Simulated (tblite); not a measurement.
## Geometry relaxation of C₃H₅NO₂Si

The run: geometry relaxation of C₃H₅NO₂Si, SMILES N#CCC(=O)O[SiH3]. Method and program: GFN2-xTB geometry optimisation, gas phase (tblite 0.8.0).

It belongs to a series of runs on one base structure; here: H on C replaced by CN.

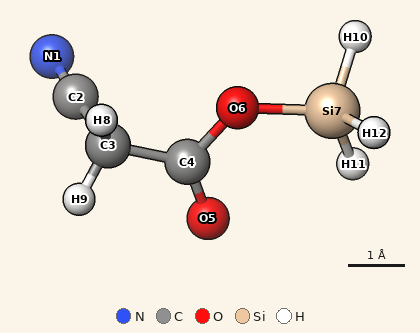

The starting structure (ball-and-stick view, seen at a tilt; atoms are numbered from 1 in the order of the input).

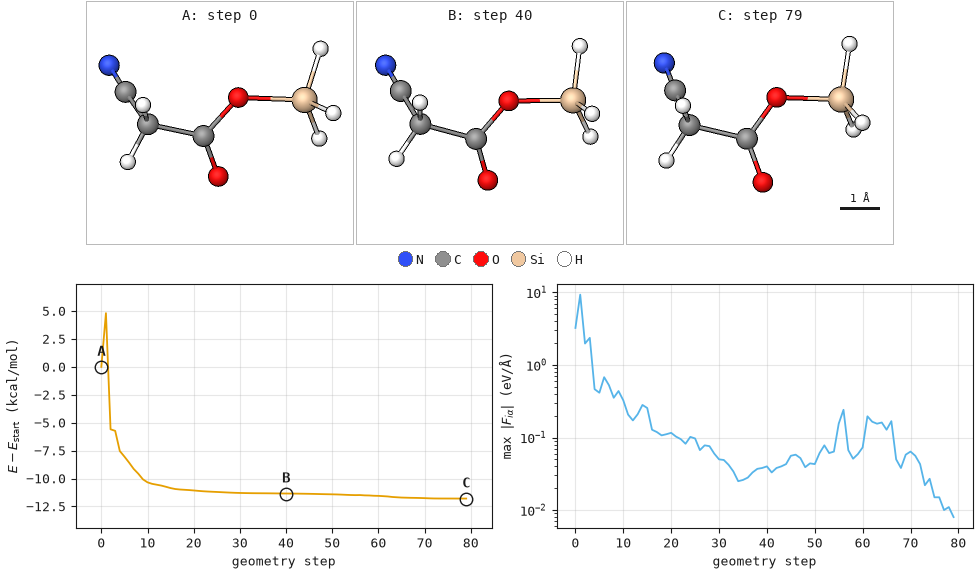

Frames of the relaxation (ball-and-stick view, seen at a tilt) above the curves, on which the letters mark them (steps are counted from 0).

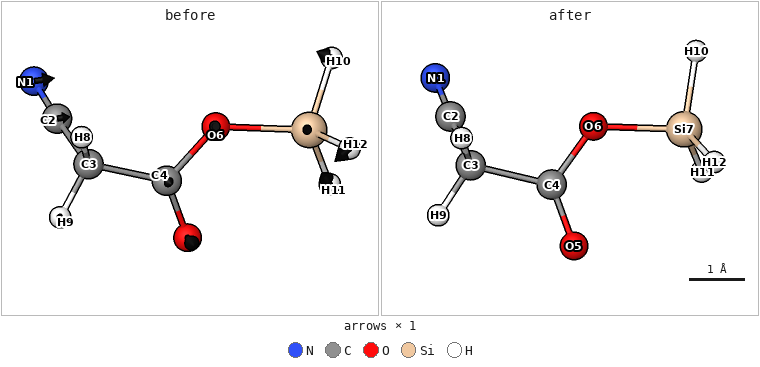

Before (left) and after (right) the relaxation, at one scale (ball-and-stick view, seen at a tilt). The black arrows give the displacements, at true length. The energy falls by 11.8 kcal/mol in 79 geometry steps. The largest force component goes from 3.2 to 0.008 eV/Å. The atom that moves furthest after the best rigid fit is O5 (0.70 Å). Largest moves by element: O 0.70 Å, H 0.43 Å, N 0.40 Å, C 0.25 Å, Si 0.20 Å. Distances before and after: C4–O6 1.389 → 1.314 Å, O6–Si7 1.730 → 1.672 Å, C2–C3 1.489 → 1.440 Å, C4–O5 1.236 → 1.198 Å. Among the angles that change: O6–Si7–H10 107.1° → 97.2°, H10–Si7–H11 106.0° → 115.1°, O6–Si7–H12 112.8° → 107.5°. (Atoms are counted from 1 in the order of the input.)

The input and output of the run follow.

Input file
```
{"job": {"kind": "relax", "xc": "GFN2-xTB", "basis": "xTB"}, "charge": 0, "multiplicity": 1}
N     -2.461700     1.537400     1.791700
C     -2.188800     0.763700     0.945600
C     -1.797600    -0.225000    -0.096300
C     -0.394000     0.054700    -0.543100
O     -0.107400     0.718700    -1.545900
O      0.592300    -0.498000     0.263500
Si     2.295800    -0.335100     0.008500
H     -1.930000    -1.236700     0.276800
H     -2.430500    -0.035900    -0.981100
H      2.904000    -0.016200     1.322000
H      2.619400     0.808200    -0.880600
H      2.899600    -1.536400    -0.587200
```

The first line tells a small driver script what to run in tblite; the rest is the geometry in Å.

Launch command:
```bash
OMP_NUM_THREADS=1 python <driver script> task.json out
```

Log
```
step      E/eV     max force
  0    -592.20452    4.462
  1    -591.99590   13.202
  2    -592.44693    2.540
  3    -592.45291    2.932
  4    -592.53127    0.575
  5    -592.55295    0.442
  6    -592.57596    0.839
  7    -592.60064    0.685
  8    -592.61924    0.381
  9    -592.64111    0.449
 10    -592.65290    0.361
 11    -592.65875    0.217
 12    -592.66209    0.192
 13    -592.66553    0.211
 14    -592.67021    0.317
 15    -592.67519    0.303
 16    -592.67884    0.167
 17    -592.68070    0.126
 18    -592.68180    0.111
 19    -592.68294    0.144
 20    -592.68439    0.171
 21    -592.68602    0.145
 22    -592.68747    0.099
 23    -592.68856    0.099
 24    -592.68942    0.110
 25    -592.69026    0.099
 26    -592.69113    0.085
 27    -592.69204    0.081
 28    -592.69290    0.082
 29    -592.69360    0.073
 30    -592.69413    0.053
 31    -592.69454    0.051
 32    -592.69486    0.045
 33    -592.69509    0.035
 34    -592.69524    0.029
 35    -592.69535    0.033
 36    -592.69549    0.030
 37    -592.69569    0.041
 38    -592.69592    0.048
 39    -592.69613    0.046
 40    -592.69629    0.041
 41    -592.69645    0.041
 42    -592.69666    0.054
 43    -592.69691    0.051
 44    -592.69719    0.046
 45    -592.69749    0.060
 46    -592.69786    0.065
 47    -592.69830    0.072
 48    -592.69874    0.056
 49    -592.69910    0.054
 50    -592.69945    0.059
 51    -592.69991    0.085
 52    -592.70058    0.104
 53    -592.70140    0.094
 54    -592.70211    0.081
 55    -592.70256    0.183
 56    -592.70227    0.254
 57    -592.70349    0.080
 58    -592.70388    0.061
 59    -592.70499    0.064
 60    -592.70544    0.089
 61    -592.70652    0.212
 62    -592.70772    0.175
 63    -592.70975    0.160
 64    -592.71091    0.168
 65    -592.71199    0.181
 66    -592.71248    0.169
 67    -592.71299    0.053
 68    -592.71327    0.047
 69    -592.71368    0.065
 70    -592.71426    0.078
 71    -592.71500    0.077
 72    -592.71550    0.064
 73    -592.71567    0.022
 74    -592.71572    0.029
 75    -592.71575    0.017
 76    -592.71579    0.016
 77    -592.71584    0.014
 78    -592.71586    0.013
 79    -592.71588    0.008
```

Trajectory as extended XYZ (Å, eV, eV/Å), 9 of the 80 frames kept, from step=0 to step=79
```
12
Properties=species:S:1:pos:R:3:forces:R:3 step=0 energy=-592.20452
N    -2.4617    1.5374    1.7917    0.9820  -2.9120  -3.2350
C    -2.1888    0.7637    0.9456   -0.4690   1.8190   2.2960
C    -1.7976   -0.2250   -0.0963   -0.6870   1.2390   0.4380
C    -0.3940    0.0547   -0.5431    2.9800   0.7930  -1.2000
O    -0.1074    0.7187   -1.5459   -0.8430  -1.6820   2.5110
O     0.5923   -0.4980    0.2635   -0.4990   0.8700  -1.4050
Si    2.2958   -0.3351    0.0085   -0.1880   0.6360  -0.0030
H    -1.9300   -1.2367    0.2768    0.0610  -0.0280   0.1360
H    -2.4305   -0.0359   -0.9811   -0.0090  -0.1420   0.3200
H     2.9040   -0.0162    1.3220   -0.5280  -0.2390  -0.2290
H     2.6194    0.8082   -0.8806   -0.3220  -0.3530   0.2310
H     2.8996   -1.5364   -0.5872   -0.4770  -0.0010   0.1400
12
Properties=species:S:1:pos:R:3:forces:R:3 step=10 energy=-592.65290
N    -2.4492    1.4774    1.7314    0.1020  -0.0650  -0.0230
C    -2.1072    0.7276    0.9397   -0.0140   0.1820   0.1480
C    -1.7253   -0.2120   -0.0820   -0.1750   0.0470   0.0850
C    -0.2958    0.0600   -0.5507   -0.0520   0.1490  -0.3250
O    -0.0883    0.7093   -1.5420    0.0600  -0.1820   0.2540
O     0.6424   -0.4581    0.2104   -0.1000   0.0850  -0.0270
Si    2.2952   -0.2712   -0.0154   -0.0930  -0.0060   0.0320
H    -1.8773   -1.2150    0.3180    0.2330  -0.1040  -0.0400
H    -2.4000   -0.0383   -0.9249    0.0450  -0.0860  -0.1010
H     2.7340   -0.0662    1.3549   -0.0400   0.0450   0.0570
H     2.5524    0.8409   -0.9132    0.0450   0.0140   0.0200
H     2.7204   -1.5551   -0.5521   -0.0100  -0.0780  -0.0800
12
Properties=species:S:1:pos:R:3:forces:R:3 step=20 energy=-592.68439
N    -2.3873    1.4757    1.7553    0.0060  -0.0070   0.0110
C    -2.0967    0.7287    0.9418    0.0800   0.0270   0.0000
C    -1.7223   -0.2047   -0.0890   -0.0520  -0.0400  -0.0090
C    -0.3040    0.0881   -0.5767   -0.0890  -0.0120   0.0160
O    -0.0758    0.7068   -1.5765    0.0350  -0.0250   0.0290
O     0.6102   -0.4205    0.2200    0.0620   0.1100  -0.1160
Si    2.2641   -0.2772   -0.0031   -0.0170   0.0200  -0.0010
H    -1.7645   -1.2178    0.3161   -0.0160  -0.0180   0.0150
H    -2.4105   -0.0930   -0.9290   -0.0420  -0.0210  -0.0250
H     2.6657   -0.0601    1.3774    0.0240  -0.0240   0.0280
H     2.5670    0.8372   -0.8887    0.0240  -0.0240   0.0380
H     2.6552   -1.5638   -0.5736   -0.0130   0.0130   0.0140
12
Properties=species:S:1:pos:R:3:forces:R:3 step=30 energy=-592.69413
N    -2.3186    1.4681    1.7636    0.0130   0.0200  -0.0070
C    -2.0634    0.7253    0.9346   -0.0320  -0.0270   0.0110
C    -1.7308   -0.2196   -0.1007   -0.0240  -0.0250   0.0060
C    -0.3271    0.1023   -0.6122   -0.0200   0.0030   0.0360
O    -0.1172    0.7071   -1.6231    0.0310  -0.0260  -0.0260
O     0.6014   -0.3491    0.2029    0.0290   0.0240  -0.0370
Si    2.2572   -0.2616    0.0149    0.0320  -0.0070  -0.0130
H    -1.7464   -1.2259    0.3227    0.0110  -0.0220   0.0220
H    -2.4481   -0.1410   -0.9197   -0.0090   0.0500  -0.0060
H     2.6531   -0.0944    1.4059   -0.0270  -0.0020  -0.0160
H     2.6295    0.8452   -0.8530   -0.0010  -0.0030   0.0290
H     2.6116   -1.5571   -0.5617   -0.0020   0.0160   0.0020
12
Properties=species:S:1:pos:R:3:forces:R:3 step=40 energy=-592.69629
N    -2.2996    1.4760    1.7617    0.0040  -0.0050   0.0200
C    -2.0559    0.7175    0.9436   -0.0090   0.0120  -0.0060
C    -1.7339   -0.2248   -0.0970    0.0010   0.0020   0.0040
C    -0.3342    0.0983   -0.6214    0.0110   0.0080  -0.0150
O    -0.1345    0.6758   -1.6505    0.0220  -0.0190  -0.0220
O     0.6042   -0.3212    0.1984   -0.0070  -0.0190  -0.0060
Si    2.2605   -0.2580    0.0146    0.0010   0.0100   0.0130
H    -1.7438   -1.2351    0.3172   -0.0140  -0.0080   0.0140
H    -2.4586   -0.1309   -0.9087    0.0050   0.0010   0.0010
H     2.6309   -0.1056    1.4138    0.0040  -0.0150  -0.0060
H     2.6577    0.8597   -0.8275   -0.0070  -0.0090   0.0010
H     2.6082   -1.5525   -0.5701   -0.0100   0.0400   0.0030
12
Properties=species:S:1:pos:R:3:forces:R:3 step=49 energy=-592.69910
N    -2.2816    1.4747    1.7829    0.0270  -0.0230   0.0010
C    -2.0403    0.7233    0.9571    0.0080   0.0350  -0.0370
C    -1.7371   -0.2124   -0.0959    0.0010  -0.0080   0.0040
C    -0.3357    0.0676   -0.6436    0.0040   0.0440  -0.0020
O    -0.1317    0.5768   -1.7079   -0.0030  -0.0320   0.0210
O     0.6013   -0.3101    0.1982   -0.0100   0.0200   0.0120
Si    2.2582   -0.2405    0.0257    0.0090  -0.0140  -0.0090
H    -1.7628   -1.2234    0.3168   -0.0160  -0.0230  -0.0010
H    -2.4713   -0.1040   -0.8978    0.0180  -0.0020   0.0030
H     2.6089   -0.1331    1.4347    0.0000  -0.0080  -0.0320
H     2.6770    0.8887   -0.7912   -0.0410   0.0220   0.0270
H     2.6163   -1.5083   -0.6051    0.0030  -0.0100   0.0130
12
Properties=species:S:1:pos:R:3:forces:R:3 step=59 energy=-592.70499
N    -2.2088    1.4708    1.8170    0.0270   0.0020  -0.0330
C    -2.0017    0.7394    0.9645    0.0060   0.0240  -0.0200
C    -1.7428   -0.1929   -0.1030   -0.0070  -0.0180   0.0030
C    -0.3367    0.0126   -0.6673    0.0290   0.0460  -0.0050
O    -0.1195    0.3795   -1.7866   -0.0200  -0.0240   0.0240
O     0.5920   -0.2625    0.2208   -0.0100  -0.0430   0.0470
Si    2.2475   -0.2163    0.0324    0.0040   0.0150   0.0290
H    -1.8129   -1.2014    0.3114    0.0060  -0.0590  -0.0200
H    -2.4731   -0.0621   -0.9036   -0.0320   0.0320   0.0030
H     2.5906   -0.1969    1.4448    0.0220  -0.0020   0.0160
H     2.6383    0.9764   -0.7020    0.0020   0.0120  -0.0200
H     2.6283   -1.4473   -0.6545   -0.0270   0.0160  -0.0260
12
Properties=species:S:1:pos:R:3:forces:R:3 step=69 energy=-592.71368
N    -2.1086    1.4984    1.8085    0.0120  -0.0010  -0.0070
C    -1.9533    0.7488    0.9609    0.0030   0.0010   0.0120
C    -1.7521   -0.1860   -0.1156   -0.0050  -0.0130  -0.0090
C    -0.3268   -0.0708   -0.6534    0.0130   0.0580  -0.0270
O    -0.0682    0.1615   -1.8003   -0.0120  -0.0210   0.0250
O     0.5734   -0.2585    0.2851    0.0140  -0.0440   0.0440
Si    2.2268   -0.1793    0.0520   -0.0270   0.0170  -0.0170
H    -1.8924   -1.2015    0.2640   -0.0270  -0.0090   0.0250
H    -2.4665    0.0152   -0.9165    0.0080  -0.0080  -0.0300
H     2.6270   -0.2567    1.4474   -0.0140   0.0170   0.0020
H     2.5284    1.0734   -0.6243    0.0420   0.0070   0.0110
H     2.6137   -1.3454   -0.7340   -0.0070  -0.0040  -0.0290
12
Properties=species:S:1:pos:R:3:forces:R:3 step=79 energy=-592.71588
N    -2.0630    1.5056    1.8068   -0.0060   0.0020  -0.0050
C    -1.9371    0.7525    0.9576    0.0020   0.0000  -0.0030
C    -1.7582   -0.1866   -0.1195    0.0010  -0.0010  -0.0020
C    -0.3263   -0.1014   -0.6461   -0.0030  -0.0020   0.0020
O    -0.0572    0.0821   -1.7994   -0.0010   0.0030  -0.0040
O     0.5676   -0.2574    0.3041    0.0000  -0.0020   0.0080
Si    2.2186   -0.1648    0.0536   -0.0040   0.0010  -0.0020
H    -1.9327   -1.1976    0.2599    0.0050   0.0010   0.0060
H    -2.4576    0.0308   -0.9299    0.0010   0.0000   0.0010
H     2.6213   -0.2709    1.4464    0.0020  -0.0070  -0.0030
H     2.5261    1.1086   -0.5818    0.0010   0.0010   0.0030
H     2.5997   -1.3015   -0.7777    0.0020   0.0030  -0.0020
```

Results in brief

```csv
quantity,value
outcome,converged
total energy,−592.7159 eV
hardware,"1 CPU thread, shared host"
peak memory,0.18 GiB
```

Cost: the GFN2-xTB geometry optimisation behind this (12 atoms in its input) needed 0.41 s on one thread of Arm Neoverse V1. The machine was shared, so the time is rough.
